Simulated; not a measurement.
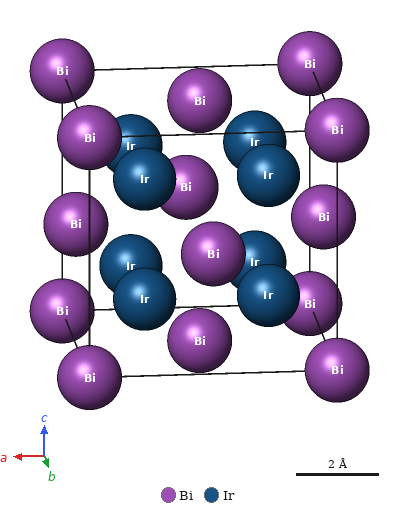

Crystalline BiIr2 (built on the fluorite_225 type) (coarse preliminary run), before the relaxation. A spheres-only model of the conventional cell (4 times the calculation's cell), seen from a free direction. Lengths and directions refer to the drawn axes.

Case: fluorite type (Fm-3m, No. 225).

The calculation used an electronic-structure code, DFT PBE, scalar-relativistic, plane waves, PAW.

Input
```yaml
crystal:
  lattice:
    - [0.0, 3.0433976054, 3.0433976054]
    - [3.0433976054, 0.0, 3.0433976054]
    - [3.0433976054, 3.0433976054, 0.0]
  atoms:
    - { symbol: Bi, position: [0.0, 0.0, 0.0] }
    - { symbol: Ir, position: [0.25, 0.25, 0.25] }
    - { symbol: Ir, position: [0.75, 0.75, 0.75] }
basis:
  ecutwfc: 420
kpoints:
  mp_grid: { grid: [6, 6, 6] }
hamiltonian:
  xc: pbe
scf:
  occupations: { method: gaussian, width: 0.1 }
  lower_state_search: "off"
output:
  forces: true
  stress: true
  eigenvalues: true
relax:
  adjacent_minimum: "off"
  f_tol: 0.04
  max_steps: 70
  cell: { stress_tol: 0.4 }
```

Run as
```bash
dft run input.yaml --threads 1 --pin off --max-ram 2560MiB --backend cpu --events-out ev --progress --plain --runs-dir out
```

### What does the optimiser find from here?

The energy falls by 61.1 meV per atom in 3 accepted moves (4 points after the start). All forces vanish by symmetry, so only the cell relaxes. Pressure: 14.63 GPa at the start and 0.23 GPa at the end. At 1 point the geometry stayed and the basis and grid were re-selected for the new cell (energy shift of 0.6 meV per atom at most each time). No atom moves by more than 0.005 Å relative to the cell. The volume changes by +7.5 %, with a = b = c 6.087 → 6.236 Å (+2.5 %). Among the contacts that change: Bi1–Ir2 2.636 → 2.700 Å. The space group stays Fm-3m (No. 225). The run took 8.8 s on 1 thread of Arm Neoverse V1, with other jobs on the host, peak memory 0.33 GiB.

Final geometry:

```
Bi Ir
1.0
     0.00000    3.11805    3.11805
     3.11805    0.00000    3.11805
     3.11805    3.11805    0.00000
Bi Ir
1 2
Cartesian
  6.2361 6.2361 6.2361
  1.5590 1.5590 1.5590
  4.6771 4.6771 4.6771
```

The end point in the same view:

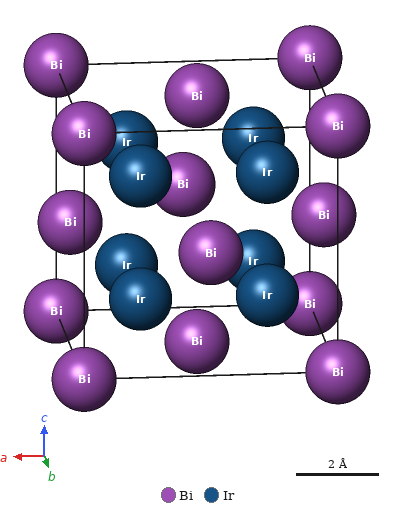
